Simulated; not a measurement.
# Pd(111) / 4 layers Os(0001) / Pd(111): conductance against the span of the transmission's k-mesh

Aim: how far does the span of the transmission's k-mesh move the conductance of Pd(111) / 4 layers Os(0001) / Pd(111), and what does each rung cost?

Main program and level: unnamed code; plane-wave DFT, PBE, PAW files; ballistic transport by layer matching (Landauer), zero bias.

**1. Set-up**

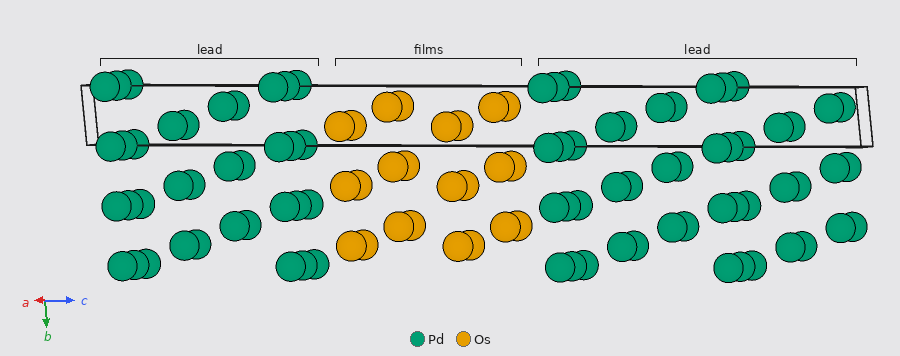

The cell as given, from the side, with the c axis across the page (palladium teal, osmium orange). 2×3×1 cells are drawn. Some periodic images of atoms are drawn too.

The cell holds 14 atoms: 10 Pd and 4 Os. Cell: a = 2.751 Å, b = 2.751 Å, c = 30.994 Å, α = 90.0°, β = 90.0°, γ = 120.0°. It derives from Pd and Os. Regions: lead, 10 atoms (10 Pd); films, 4 atoms (4 Os). The structure is stacked along c, and the current runs across the ab planes.

**2. Rung 1**

This rung of a ladder sets the span of the transmission's k-mesh to 10 Å, coarser than advised. Energies from -0.27 to 0.27 eV in steps of 0.036 eV cover the slope of the Fermi function at 300 K, so the program can form a conductance.

The input, input.yaml:

```yaml
crystal:
  lattice:
    - [2.7505039575, 0.0, 0.0]
    - [-1.3752519787, 2.3820063004, 0.0]
    - [0.0, 0.0, 30.9944276057]
  atoms:
    - { symbol: Pd, position: [0.0, 0.0, 0.0362287232] }
    - { symbol: Pd, position: [0.3333333333, 0.6666666667, 0.1086861696] }
    - { symbol: Pd, position: [0.6666666667, 0.3333333333, 0.181143616] }
    - { symbol: Pd, position: [0.0, 0.0, 0.2536010624] }
    - { symbol: Os, position: [0.3333333333, 0.6666666667, 0.3242579776] }
    - { symbol: Os, position: [0.6666666667, 0.3333333333, 0.3931143616] }
    - { symbol: Os, position: [0.3333333333, 0.6666666667, 0.4619707456] }
    - { symbol: Os, position: [0.6666666667, 0.3333333333, 0.5308271296] }
    - { symbol: Pd, position: [0.0, 0.0, 0.6014840448] }
    - { symbol: Pd, position: [0.3333333333, 0.6666666667, 0.6739414912] }
    - { symbol: Pd, position: [0.6666666667, 0.3333333333, 0.7463989376] }
    - { symbol: Pd, position: [0.0, 0.0, 0.818856384] }
    - { symbol: Pd, position: [0.3333333333, 0.6666666667, 0.8913138304] }
    - { symbol: Pd, position: [0.6666666667, 0.3333333333, 0.9637712768] }
kpoints:
  mp_grid: { grid: [13, 13, 1] }
hamiltonian:
  xc: pbe
scf:
  occupations: { method: fermi_dirac, width: 0.1 }
output:
  transmission: { leads: [[0, 1]], kmesh: [6, 6], e_range: [-0.27, 0.27], de: 0.036 }
```

Run with:

```console
dft run input.yaml --threads 4 --pin off --max-ram 8192MiB --backend cpu --events-out ev --progress --plain --runs-dir out
```

Numbers of over 12 decimals in the logs are rounded to 6 here.

The program printed:

```text
Engine: dft, aarch64-unknown-linux-gnu
Pseudopotentials: kind: paw
Pseudopotential: Pd, paw, valence charge 18, recommended cutoff 420 eV (normal), Pd.paw
Pseudopotential: Os, paw, valence charge 16, recommended cutoff 420 eV (normal), Os.paw
Functional definition: PBE
  parameter kappa = 0.804
  parameter beta = 0.066725
  exchange = pbe_x(kappa = kappa, mu = beta*pi^2/3)
  correlation = pbe_c(beta = beta)
Crystal: 14 atoms, lattice volume = 203.067 Å³
Basis set: ecut = 420 eV, 3961 PW (Γ)
Bands: 147, of which v1, the nominal top of the filled ones, is band 122 counted from 1 (121 counted from 0)
Symmetry: 12 space group operations
Space group: P-3m1 (ITA 164), of the structure as read, at distance tolerance 5.9e-5 Å
k-points: 21 of 169
Non-local potential: Pd, projectors of the file, l = 0: 2, l = 1: 2, l = 2: 2, l = 3: 1
Non-local potential: Os, projectors of the file, l = 0: 3, l = 1: 2, l = 2: 2, l = 3: 1
PAW form: soft (Blöchl's): semilocal exchange-correlation on the pseudo side does not see the compensation charge
PAW one-centre angular grid: Pd, 590 points (default); XC on 64 Gauss nodes
PAW one-centre angular grid: Os, 590 points (default); XC on 64 Gauss nodes
Initial density: superposition of atomic densities (neutral atoms: chi_scale 0, normalization atom), corrected by the library's trained network
Initial wavefunctions: pseudopotential atomic-orbital guess
Functional: x = pbe(κ = 0.804, μ = 0.219515), c = pbe(β = 0.066725)
SCF iter   1: F=—  HF=-115266.667077 eV  |F-HF|=—  |Δ(HF+E_count)|=         —  Δρ=1.71e-2  dr2=4.64e1  ethr=1.77e-3  ⟨swp⟩=5.4  Hψ=10734  notcnv=0  defer=114
preconditioner: auto → Kerker (q_TF=auto, 2.813 Å⁻¹)  [metal: Δε(μ)=0.009 eV  Ē_g=7.662 eV  σ=0.100 eV  W_gap=0.02  n_scr=80 (ndim 8)  ℏωp=29.9 eV  f_vac=0.000  D(μ)=21.63/eV (n_scr^D=252)]
SCF iter   2: F=—  HF=-115266.591853 eV  |F-HF|=—  |Δ(HF+E_count)|=   7.52e-2  Δρ=9.20e-3  dr2=1.95e1  ethr=1.77e-3  ⟨swp⟩=1.1  Hψ=3575  notcnv=0  defer=110
SCF iter   3: F=—  HF=-115266.518361 eV  |F-HF|=—  |Δ(HF+E_count)|=   7.35e-2  Δρ=2.41e-3  dr2=1.54e0  ethr=1.77e-3  ⟨swp⟩=1.0  Hψ=2928  notcnv=0  defer=110
SCF iter   4: F=—  HF=-115266.509547 eV  |F-HF|=—  |Δ(HF+E_count)|=   8.81e-3  Δρ=8.01e-4  dr2=4.48e-3  ethr=6.29e-4  ⟨swp⟩=1.1  Hψ=3574  notcnv=0  defer=117
SCF iter   5: F=—  HF=-115266.509290 eV  |F-HF|=—  |Δ(HF+E_count)|=   2.57e-4  Δρ=1.71e-4  dr2=8.46e-5  ethr=1.83e-6  ⟨swp⟩=1.4  Hψ=3083  notcnv=0  defer=117
SCF iter   6: F=—  HF=-115266.509694 eV  |F-HF|=—  |Δ(HF+E_count)|=   4.04e-4  Δρ=5.18e-5  dr2=8.56e-6  ethr=3.47e-8  ⟨swp⟩=2.0  Hψ=4028  notcnv=0  defer=117
SCF iter   7: F=—  HF=-115266.509694 eV  |F-HF|=—  |Δ(HF+E_count)|=   2.39e-7  Δρ=1.70e-5  dr2=2.77e-6  ethr=3.51e-9  ⟨swp⟩=2.0  Hψ=4745  notcnv=0  defer=117
SCF iter   8: F=—  HF=-115266.509694 eV  |F-HF|=—  |Δ(HF+E_count)|=   4.61e-8  Δρ=5.00e-6  dr2=4.90e-7  ethr=1.14e-9  ⟨swp⟩=1.0  Hψ=2928  notcnv=0  defer=117
SCF iter   9: F=—  HF=-115266.509694 eV  |F-HF|=—  |Δ(HF+E_count)|=   5.76e-9  Δρ=1.79e-6  dr2=1.57e-7  ethr=4.10e-11  ⟨swp⟩=8.0  Hψ=7775  notcnv=0
SCF iter  10: F=-115266.509694 eV  HF=-115266.509694 eV  |F-HF|=1.14e-8  |Δ(HF+E_count)|=   1.02e-9  Δρ=4.85e-7  dr2=1.15e-8  ethr=4.10e-11  ⟨swp⟩=1.3  Hψ=3177  notcnv=0
SCF 1 converged in 10 iterations: F = -115266.509694 eV  dr2 = 1.15e-8
  greatest PAW one-centre occupation: 1.000 electrons in one spin orbital (limit 2), on the Os atom at site 6 (counted from 0), in its partial waves of l = 0
transmission: 36 of 350 steps passed
transmission: 70 of 350 steps passed
[...]
transmission: 350 of 350 steps passed
SCF converged after 10 iterations
Free energy (F): -115266.509694 eV
Harris-Foulkes:  -115266.509694 eV  (|F-HF|=1.14e-8)
Internal energy: -115265.865339 eV  (E = F + TS)
E sigma→0 (E₀):  -115266.187517 eV
Entropy (-TS):   -0.644355 eV (-46.025 meV/atom)
Fermi energy:    21.646812 eV
--- Per-component energies (eV) ---
  E_band       = -1592.210356
  E_kinetic    = 7390.758777
  E_local      = -21385.106019  (includes V_loc(G=0)·N_el)
  E_nonlocal   = 2162.670021
  E_hartree    = 8814.261489
  E_xc         = -2757.308152
  E_vxc        = -3257.669405  (∫ρ·V_xc dr)
  E_paw        = -73548.976565  (= ΣΔE_a)
  E_vpaw       = -4131.388913  (= ΣTr[D̂ρ^β])
  E_aug_tail   = 0.001975  (compensation charges beyond the density's cutoff)
  E_ewald      = -35942.166867
  E_smearing   = -0.644355  (= −TS)
  E_closure    = 0.000000  (closes the sum)
  Σ components = -115266.509694   (vs F -115266.509694, Δ=0.00e0)
--- Band table (eV; the first three rows and the last of 21) ---
  k-point 0: bands = [... 118 lower, 20.3821, 20.5305, 20.5305, 20.6844, 20.6844, 20.8133, 20.8133, 21.0737, ... 21 higher]
  k-point 1: bands = [... 118 lower, 20.4663, 20.4862, 20.4991, 20.5801, 20.6406, 20.6731, 20.7565, 20.8334, ... 21 higher]
  k-point 2: bands = [... 118 lower, 20.3235, 20.4473, 20.4784, 20.6348, 20.6498, 20.8509, 20.8777, 20.8806, ... 21 higher]
  k-point 20: bands = [... 118 lower, 21.4544, 21.5196, 21.5888, 22.6999, 22.8149, 22.9282, 23.3036, 23.5788, ... 21 higher]
--- Transmission ---
  basis      : 55 plane waves across, 50 finite elements along
  points     : 7, standing for a mesh of 6 x 6
  filling    : by the input's occupations and mesh, since the crystals that have channels conduct as metals do. If one of these is a semiconductor, that mesh has misplaced its level
  energies   : 16 from -0.270000 to 0.270000 eV about the Fermi level, 0.036000 eV apart; the leads are filled to 0.000000 eV, and channels, transmission and decay are at 0.018000 eV
  crystal 0  : Pd1, at the sites [0, 1], period 2.2458 Å, over 22.46 Å; its Hamiltonian steps by up to 6.4 meV
    offset         : up to 0.0000 Å between an atom of the period and one for which it stands
    filled         : 41.4 meV over the level at which it is neutral
    channels       : 1.194444e0 a spin
    conductance    : 1.6527e15 S/m² at 300 K; may be off by some 0.0 % by where its bands' edges are placed, 26.3 % from the k-mesh, 15.2 % from the distance to neutral
    slowest decay  : 0.2028 /Å at (0.3333, 0.3333)
  junction   : crystal 0 to crystal 0, -1.55 to 27.20 Å
    transmission   : 5.014570e-1 a spin
    conductance    : 6.4449e14 S/m² at 300 K (4.8698e14 on every other point, 6.3654e14 on every other energy)
    error estimate : 1.2 % from the energy spacing and 0.0 % from band edges of the leads and from resonances (wavevectors taken as independent; lower de), 66.3 % from the k-mesh, 4.5 % from the steps of its leads' Hamiltonians or their offsets (lay more layers), 10.2 % from the distance to neutral
    resistance     : 9.4652e-4 Ω µm² beyond half of each lead's own
```

Elapsed: 18 s, on 4 threads of Arm Neoverse V1, shared host; peak memory 1.1 GiB.

The run finished; it serves as a test, and its numbers are not taken as the result.

**3. Rung 2**

This rung of a ladder sets the span of the transmission's k-mesh to 20 Å, coarser than advised.

Edit input.yaml of step 2 so:

```diff
@@ -27,2 +27,6 @@
 output:
-  transmission: { leads: [[0, 1]], kmesh: [6, 6], e_range: [-0.27, 0.27], de: 0.036 }
+  transmission:
+    leads: [[0, 1]]
+    kmesh: [10, 10]
+    e_range: [-0.27, 0.27]
+    de: 0.036
```

The program printed:

```text
[...]
Crystal: 14 atoms, lattice volume = 203.067 Å³
Basis set: ecut = 420 eV, 3961 PW (Γ)
Bands: 147, of which v1, the nominal top of the filled ones, is band 122 counted from 1 (121 counted from 0)
Symmetry: 12 space group operations
[...]
k-points: 21 of 169
[...]
SCF iter   1: F=—  HF=-115266.667077 eV  |F-HF|=—  |Δ(HF+E_count)|=         —  Δρ=1.71e-2  dr2=4.64e1  ethr=1.77e-3  ⟨swp⟩=5.4  Hψ=10734  notcnv=0  defer=114
[...]
SCF iter  10: F=-115266.509694 eV  HF=-115266.509694 eV  |F-HF|=1.14e-8  |Δ(HF+E_count)|=   1.02e-9  Δρ=4.85e-7  dr2=1.15e-8  ethr=4.10e-11  ⟨swp⟩=1.3  Hψ=3177  notcnv=0
SCF 1 converged in 10 iterations: F = -115266.509694 eV  dr2 = 1.15e-8
[...]
transmission: 70 of 700 steps passed
transmission: 140 of 700 steps passed
[...]
transmission: 700 of 700 steps passed
SCF converged after 10 iterations
Free energy (F): -115266.509694 eV
[...]
Internal energy: -115265.865339 eV  (E = F + TS)
E sigma→0 (E₀):  -115266.187517 eV
Entropy (-TS):   -0.644355 eV (-46.025 meV/atom)
Fermi energy:    21.646812 eV
[...]
--- Band table (eV; the first three rows and the last of 21) ---
  k-point 0: bands = [... 118 lower, 20.3821, 20.5305, 20.5305, 20.6844, 20.6844, 20.8133, 20.8133, 21.0737, ... 21 higher]
  k-point 1: bands = [... 118 lower, 20.4663, 20.4862, 20.4991, 20.5801, 20.6406, 20.6731, 20.7565, 20.8334, ... 21 higher]
  k-point 2: bands = [... 118 lower, 20.3235, 20.4473, 20.4784, 20.6348, 20.6498, 20.8509, 20.8777, 20.8806, ... 21 higher]
  k-point 20: bands = [... 118 lower, 21.4544, 21.5196, 21.5888, 22.6999, 22.8149, 22.9282, 23.3036, 23.5788, ... 21 higher]
--- Transmission ---
  basis      : 55 plane waves across, 50 finite elements along
  points     : 14, standing for a mesh of 10 x 10
[...]
filled         : 33.0 meV over the level at which it is neutral
    channels       : 1.210000e0 a spin
[...]
junction   : crystal 0 to crystal 0, -1.55 to 27.20 Å
    transmission   : 3.933599e-1 a spin
[...]
resistance     : 1.3968e-3 Ω µm² beyond half of each lead's own
```

The job ended after 24 s (4 threads; peak memory 1.1 GiB).

The run finished; it serves as a test, and its numbers are not taken as the result.

**4. Rung 3**

This rung of a ladder sets the span of the transmission's k-mesh to 35 Å.

Edit input.yaml of step 3 so:

```diff
@@ -29,3 +29,3 @@
     leads: [[0, 1]]
-    kmesh: [10, 10]
+    kmesh: [16, 16]
     e_range: [-0.27, 0.27]
```

The program printed:

```text
[...]
Crystal: 14 atoms, lattice volume = 203.067 Å³
Basis set: ecut = 420 eV, 3961 PW (Γ)
Bands: 147, of which v1, the nominal top of the filled ones, is band 122 counted from 1 (121 counted from 0)
Symmetry: 12 space group operations
[...]
k-points: 21 of 169
[...]
SCF iter   1: F=—  HF=-115266.667077 eV  |F-HF|=—  |Δ(HF+E_count)|=         —  Δρ=1.71e-2  dr2=4.64e1  ethr=1.77e-3  ⟨swp⟩=5.4  Hψ=10734  notcnv=0  defer=114
[...]
SCF iter  10: F=-115266.509694 eV  HF=-115266.509694 eV  |F-HF|=1.14e-8  |Δ(HF+E_count)|=   1.02e-9  Δρ=4.85e-7  dr2=1.15e-8  ethr=4.10e-11  ⟨swp⟩=1.3  Hψ=3177  notcnv=0
SCF 1 converged in 10 iterations: F = -115266.509694 eV  dr2 = 1.15e-8
[...]
transmission: 150 of 1500 steps passed
transmission: 300 of 1500 steps passed
[...]
transmission: 1500 of 1500 steps passed
SCF converged after 10 iterations
Free energy (F): -115266.509694 eV
[...]
Internal energy: -115265.865339 eV  (E = F + TS)
E sigma→0 (E₀):  -115266.187517 eV
Entropy (-TS):   -0.644355 eV (-46.025 meV/atom)
Fermi energy:    21.646812 eV
[...]
--- Band table (eV; the first three rows and the last of 21) ---
  k-point 0: bands = [... 118 lower, 20.3821, 20.5305, 20.5305, 20.6844, 20.6844, 20.8133, 20.8133, 21.0737, ... 21 higher]
  k-point 1: bands = [... 118 lower, 20.4663, 20.4862, 20.4991, 20.5801, 20.6406, 20.6731, 20.7565, 20.8334, ... 21 higher]
  k-point 2: bands = [... 118 lower, 20.3235, 20.4473, 20.4784, 20.6348, 20.6498, 20.8509, 20.8777, 20.8806, ... 21 higher]
  k-point 20: bands = [... 118 lower, 21.4544, 21.5196, 21.5888, 22.6999, 22.8149, 22.9282, 23.3036, 23.5788, ... 21 higher]
--- Transmission ---
  basis      : 55 plane waves across, 50 finite elements along
  points     : 30, standing for a mesh of 16 x 16
[...]
filled         : 33.5 meV over the level at which it is neutral
    channels       : 1.175781e0 a spin
[...]
slowest decay  : 0.0945 /Å at (0.3750, 0.2500)
  junction   : crystal 0 to crystal 0, -1.55 to 27.20 Å
    transmission   : 4.570455e-1 a spin
[...]
resistance     : 1.1194e-3 Ω µm² beyond half of each lead's own
```

It took 41 s on 4 threads; peak memory 1.1 GiB; 2.3 min of CPU time.

This step gave:

```yaml
free_energy: -115266.5097 eV
energy_at_zero_smearing: -115266.1875 eV
fermi_energy: 21.65 eV
cell_area: 6.552 Å²
step_of_the_lead_s_potential: 6.4 meV
ballistic_conductance_of_the_lead: 1.51e15 S/m²
estimated_errors_of_the_lead_s_conductance: 0, 7.4, 12.4 % (band edges, k-mesh, distance from neutral)
lead_conductance_per_cell: 1.278 G₀
conductance_of_the_junction: 5.61e14 S/m²
junction_conductance_per_cell: 0.4748 G₀
estimated_errors_of_the_junction_s_conductance: 0.3, 9.8, 17.4, 7.4, 3.3 % (energy step, band edges, k-mesh, leads' steps, distance from neutral)
area_resistance_that_the_stack_adds_contact_term_taken_off_spin_by_spin: 1.119 fΩ m²
```

Per spin. The transmission, zone mean by energy, zero at the Fermi level:

| energy (eV) | transmission, zone mean |
| --- | --- |
| -0.270 | 0.669 |
| -0.234 | 0.629 |
| -0.198 | 0.577 |
| -0.162 | 0.584 |
| -0.126 | 0.560 |
| -0.090 | 0.534 |
| -0.054 | 0.500 |
| -0.018 | 0.476 |
| 0.018 | 0.457 |
| 0.054 | 0.504 |
| 0.090 | 0.430 |
| 0.126 | 0.331 |
| 0.162 | 0.274 |
| 0.198 | 0.242 |
| 0.234 | 0.232 |
| 0.270 | 0.186 |

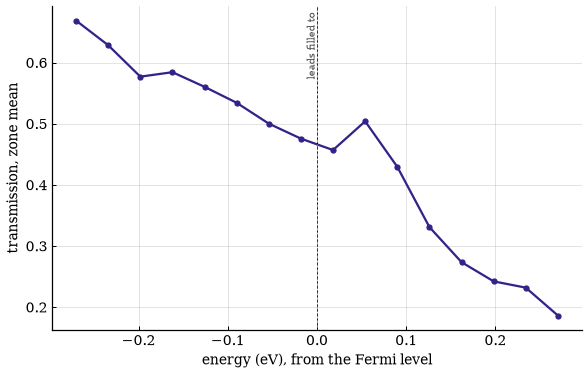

Transmission, zone mean, plotted against energy.

The lead's potential steps by 6.4 meV from period to period, small in itself. The program estimates the junction's conductance to 17 % from the k-mesh, 3.3 % from the leads' distance from neutral and 7.4 % from their steps.

**5. Rung 4**

This rung of a ladder sets the span of the transmission's k-mesh to 60 Å.

Edit input.yaml of step 4 so:

```diff
@@ -29,3 +29,3 @@
     leads: [[0, 1]]
-    kmesh: [16, 16]
+    kmesh: [26, 26]
     e_range: [-0.27, 0.27]
```

The program printed:

```text
[...]
Crystal: 14 atoms, lattice volume = 203.067 Å³
Basis set: ecut = 420 eV, 3961 PW (Γ)
Bands: 147, of which v1, the nominal top of the filled ones, is band 122 counted from 1 (121 counted from 0)
Symmetry: 12 space group operations
[...]
k-points: 21 of 169
[...]
--- Transmission ---
  basis      : 55 plane waves across, 50 finite elements along
  points     : 70, standing for a mesh of 26 x 26
[...]
filled         : 43.7 meV over the level at which it is neutral
    channels       : 1.190828e0 a spin
[...]
slowest decay  : 0.0663 /Å at (0.3462, 0.2692)
  junction   : crystal 0 to crystal 0, -1.55 to 27.20 Å
    transmission   : 4.643642e-1 a spin
[...]
resistance     : 1.1454e-3 Ω µm² beyond half of each lead's own
[key lines of the parts left out:]
SCF converged after 10 iterations
Free energy (F): -115266.509694 eV
Fermi energy:    21.646812 eV
```

It took 76 s on 4 threads; peak memory 1.1 GiB.

Numbers from this step:

* ballistic conductance of the lead: 1.53e15 S/m²
* estimated errors of the lead's conductance: 0, 2.7, 16 % (band edges, k-mesh, distance from neutral)
* lead conductance per cell: 1.298 G₀
* conductance of the junction: 5.56e14 S/m²
* junction conductance per cell: 0.4706 G₀
* estimated errors of the junction's conductance: 0.4, 0.9, 5.9, 7.8, 4.2 % (energy step, band edges, k-mesh, leads' steps, distance from neutral)
* area resistance that the stack adds (contact term taken off, spin by spin): 1.145 fΩ m²

Per spin. The transmission, zone mean by energy, zero at the Fermi level:

| energy (eV) | transmission, zone mean |
| --- | --- |
| -0.270 | 0.618 |
| -0.234 | 0.618 |
| -0.198 | 0.589 |
| -0.162 | 0.523 |
| -0.126 | 0.510 |
| -0.090 | 0.492 |
| -0.054 | 0.492 |
| -0.018 | 0.503 |
| 0.018 | 0.464 |
| 0.054 | 0.420 |
| 0.090 | 0.385 |
| 0.126 | 0.317 |
| 0.162 | 0.290 |
| 0.198 | 0.252 |
| 0.234 | 0.190 |
| 0.270 | 0.181 |

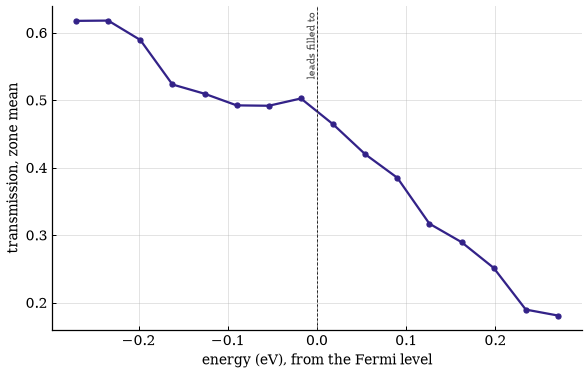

Transmission, zone mean, plotted against energy.

The conductance of the junction is 5.6e14 S/m², 0.89 % under the 5.6e14 S/m² of the last finished run, within the error estimates, leads' steps apart, of 17 and 5.9 %.

**6. Rung 5**

This rung of a ladder sets the span of the transmission's k-mesh to 100 Å.

Edit input.yaml of step 5 so:

```diff
@@ -29,3 +29,3 @@
     leads: [[0, 1]]
-    kmesh: [26, 26]
+    kmesh: [42, 42]
     e_range: [-0.27, 0.27]
```

The program printed:

```text
[...]
Crystal: 14 atoms, lattice volume = 203.067 Å³
Basis set: ecut = 420 eV, 3961 PW (Γ)
Bands: 147, of which v1, the nominal top of the filled ones, is band 122 counted from 1 (121 counted from 0)
Symmetry: 12 space group operations
[...]
k-points: 21 of 169
[...]
--- Transmission ---
  basis      : 55 plane waves across, 50 finite elements along
  points     : 169, standing for a mesh of 42 x 42
[...]
filled         : 41.1 meV over the level at which it is neutral
    channels       : 1.228458e0 a spin
[...]
slowest decay  : 0.0560 /Å at (0.3810, 0.2381)
  junction   : crystal 0 to crystal 0, -1.55 to 27.20 Å
    transmission   : 4.512946e-1 a spin
[...]
resistance     : 1.2117e-3 Ω µm² beyond half of each lead's own
[key lines of the parts left out:]
SCF converged after 10 iterations
Free energy (F): -115266.509694 eV
Fermi energy:    21.646812 eV
```

Elapsed: 3 min, on 4 threads; peak memory 1.1 GiB; 9.5 min of CPU time.

Numbers from this step:

```yaml
ballistic_conductance_of_the_lead: 1.56e15 S/m²
estimated_errors_of_the_lead_s_conductance: 0, 2.1, 14.6 % (band edges, k-mesh, distance from neutral)
lead_conductance_per_cell: 1.321 G₀
conductance_of_the_junction: 5.40e14 S/m²
junction_conductance_per_cell: 0.4566 G₀
estimated_errors_of_the_junction_s_conductance: 0.7, 1.9, 3, 11.4, 6.2 % (energy step, band edges, k-mesh, leads' steps, distance from neutral)
area_resistance_that_the_stack_adds_contact_term_taken_off_spin_by_spin: 1.212 fΩ m²
```

Per spin. Table of transmission, zone mean by energy, zero at the Fermi level:

| energy (eV) | transmission, zone mean |
| --- | --- |
| -0.270 | 0.629 |
| -0.234 | 0.617 |
| -0.198 | 0.606 |
| -0.162 | 0.556 |
| -0.126 | 0.539 |
| -0.090 | 0.526 |
| -0.054 | 0.492 |
| -0.018 | 0.465 |
| 0.018 | 0.451 |
| 0.054 | 0.414 |
| 0.090 | 0.366 |
| 0.126 | 0.333 |
| 0.162 | 0.277 |
| 0.198 | 0.247 |
| 0.234 | 0.209 |
| 0.270 | 0.194 |

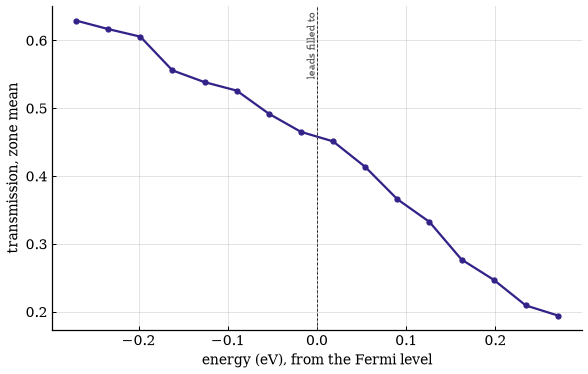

Transmission, zone mean against energy.

The conductance of the junction is 5.4e14 S/m², 3.0 % under the 5.6e14 S/m² of the last finished run, within the error estimates, leads' steps apart, of 5.9 and 6.2 %. The estimate from the leads' steps, 11 %, is larger still.

(Part 1 of 2 ends here.)

[Logs are printed without paths, hosts, clocks, repeated set-up lines and the standing remarks that a program may print on its own settings, such as how far it seeks lower states.]

[Hosts, paths, dates, database ids (printed as entryN), source tags and the programs' standing remarks are cut or masked in the printed files.]
